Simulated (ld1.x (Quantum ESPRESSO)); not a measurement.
## Run report: Ag, pseudopotential generation

System: silver (Ag, Z = 47), core [Kr], reference valence 4d8 5s0 5p0 (an ion of charge +3), valence charge 11.
Method: PAW potential, PBE, scalar-relativistic, made with ld1.x (Quantum ESPRESSO) 7.5.

## Input
```
 &input
   title='Ag', zed=47., rel=1, dft='PBE', iswitch=3,
   config='[Kr] 4d8 5s0 5p0',
   nld=3, rlderiv=2.20, eminld=-5.0, emaxld=5.0, deld=0.02
 /
 &inputp
   pseudotype=3, lpaw=.true., tm=.true., lloc=-1, rcloc=1.30,
   nlcc=.true., new_core_ps=.true.,
   which_augfun='BESSEL', rmatch_augfun=0.75,
   file_pseudopw='Ag.UPF', file_wfcaegen='ae.wfc', file_wfcncgen='nc.wfc', file_beta='beta', file_chi='chi', file_wfcusgen='us.wfc'
 /
6
5S  1  0   0.00   0.00  1.45  1.85  0.0
5S  1  0   0.00  -2.00  1.45  1.85  0.0
5P  2  1   0.00   0.00  1.60  2.00  0.0
5P  2  1   0.00  -1.25  1.60  2.00  0.0
4D  3  2   8.00   0.00  0.85  1.15  0.0
4D  3  2   0.00  -2.25  0.85  1.15  0.0
 &test
   configts(1)='4d8 5s0 5p0'
 /
```

Command:
```bash
ld1.x < Ag.in > Ag.out
```

## Output
```
     Program LD1 v.7.5
     --------------------------- All-electron run ----------------------------

     Ag
     scalar relativistic calculation

     atomic number is 47.00
     dft =PBE   lsd =0 sic =0 latt =0  beta=0.20 tr2=1.0E-14
     Exchange-correlation= PBE
                           (   1   4   3   4   0   0   0)
     mesh =1237 r(mesh) =  99.46963 a.u. xmin = -7.00 dx = 0.01250
     1 Ry =  13.60569312 eV, c = 137.03599908

     n l     nl                  e(Ry)          e(Ha)          e(eV)
     1 0     1S 1( 2.00)     -1864.6600      -932.3300    -25369.9918
     2 0     2S 1( 2.00)      -277.0336      -138.5168     -3769.2344
     2 1     2P 1( 6.00)      -248.7863      -124.3932     -3384.9103
     3 0     3S 1( 2.00)       -53.1568       -26.5784      -723.2347
     3 1     3P 1( 6.00)       -43.8795       -21.9397      -597.0106
     4 0     4S 1( 2.00)        -9.8271        -4.9136      -133.7050
     4 1     4P 1( 6.00)        -7.1174        -3.5587       -96.8365
     3 2     3D 1(10.00)       -29.2544       -14.6272      -398.0267
     4 2     4D 1( 8.00)        -3.2149        -1.6075       -43.7412
     5 0     5S 1( 0.00)        -2.3105        -1.1552       -31.4357
     5 1     5P 1( 0.00)        -1.7429        -0.8715       -23.7136

     final scf error:  4.1E-15 reached in  27 iterations

     Etot =  -10627.219911 Ry,   -5313.609956 Ha, -144590.692866 eV

     Ekin =   11041.000807 Ry,    5520.500403 Ha,  150220.468750 eV
     Encl =  -25563.418715 Ry,  -12781.709358 Ha, -347808.030212 eV
     Eh   =    4190.895115 Ry,    2095.447558 Ha,   57020.032851 eV
     Exc  =    -295.697119 Ry,    -147.848559 Ha,   -4023.164255 eV

     normalization and overlap integrals

     s(1S/1S) =  1.000000  <r> =   0.0311  <r2> =    0.0013  r(max) =   0.0202
     s(2S/2S) =  1.000000  <r> =   0.1349  <r2> =    0.0215  r(max) =   0.1136
     s(2P/2P) =  1.000000  <r> =   0.1177  <r2> =    0.0169  r(max) =   0.0907
     s(3S/3S) =  1.000000  <r> =   0.3685  <r2> =    0.1553  r(max) =   0.3328
     s(3P/3P) =  1.000000  <r> =   0.3675  <r2> =    0.1569  r(max) =   0.3246
     s(4S/4S) =  1.000000  <r> =   0.9057  <r2> =    0.9283  r(max) =   0.8186
     s(4P/4P) =  1.000000  <r> =   0.9865  <r2> =    1.1120  r(max) =   0.8714
     s(3D/3D) =  1.000000  <r> =   0.3457  <r2> =    0.1424  r(max) =   0.2725
     s(4D/4D) =  1.000000  <r> =   1.2487  <r2> =    1.8426  r(max) =   1.0124
     s(5S/5S) =  1.000000  <r> =   2.3324  <r2> =    6.0901  r(max) =   2.0904
     s(5P/5P) =  1.000000  <r> =   2.7213  <r2> =    8.2993  r(max) =   2.4287

     ------------------------ End of All-electron run ------------------------

     --------------------- Generating PAW atomic setup --------------------

      Generating local potential from pseudized AE potential:
      Matching radius rcloc =   1.3000

      Local pseudo, rcloc= 1.316 Estimated cut-off energy=    13.75 Ry

      Computing core charge for nlcc:

       r > 0.81 : true rho core
      Core charge pseudized with two Bessel functions
      Integrated core pseudo-charge :  11.62
      Wfc-us  5S rcutus= 1.868  Estimated cut-off energy=    11.93 Ry
      Wfc-us  5S rcutus= 1.868  Estimated cut-off energy=    12.27 Ry
      Wfc-us  5P rcutus= 2.013  Estimated cut-off energy=    17.32 Ry
      Wfc-us  5P rcutus= 2.013  Estimated cut-off energy=    17.85 Ry
      Wfc-us  4D rcutus= 1.162  Estimated cut-off energy=    83.66 Ry
      Wfc-us  4D rcutus= 1.162  Estimated cut-off energy=    85.90 Ry

     Required augmentation: BESSEL   radius:    0.750000
     Suggested rho cutoff for augmentation: 176.50 Ry

 %%%%%%%%%%%%%%%%%%%%%%%%%%%%%%%%%%%%%%%%%%%%%%%%%%%%%%%%%%%%%%%%%%%%%%%%%%%%%%
     Error in routine new_paw_hamiltonian (1):
     negative rho
 %%%%%%%%%%%%%%%%%%%%%%%%%%%%%%%%%%%%%%%%%%%%%%%%%%%%%%%%%%%%%%%%%%%%%%%%%%%%%%

     stopping ...
```

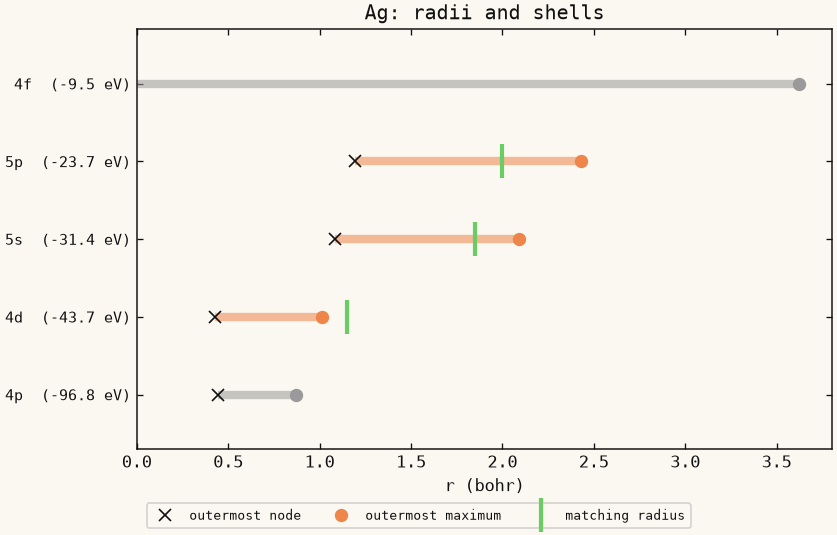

Fig. 1: Outer shells of the all-electron reference atom: each bar runs from the outermost node (or the nucleus) to the outermost maximum of u(r); the tick is the radius chosen for the pseudo-wave. Shells without a tick have no pseudo-wave of their own. Levels, nodes and maxima are from ld1.x, scalar-relativistic.

- Radii against the shells: 4d: 1.15 bohr, outside the maximum; 5s: 1.85 bohr, between node and maximum; 5p: 2.00 bohr, between node and maximum.

## What the run reported

```tsv
quantity	value
outcome	ended with an error
hardware	1 CPU thread, shared host
wall time	0.82 s
```

## Diagnosis

The generator stopped with the message “new_paw_hamiltonian: negative rho”. In words: the spherical valence density built from the smooth waves and the augmentation charge turned negative at some radius.
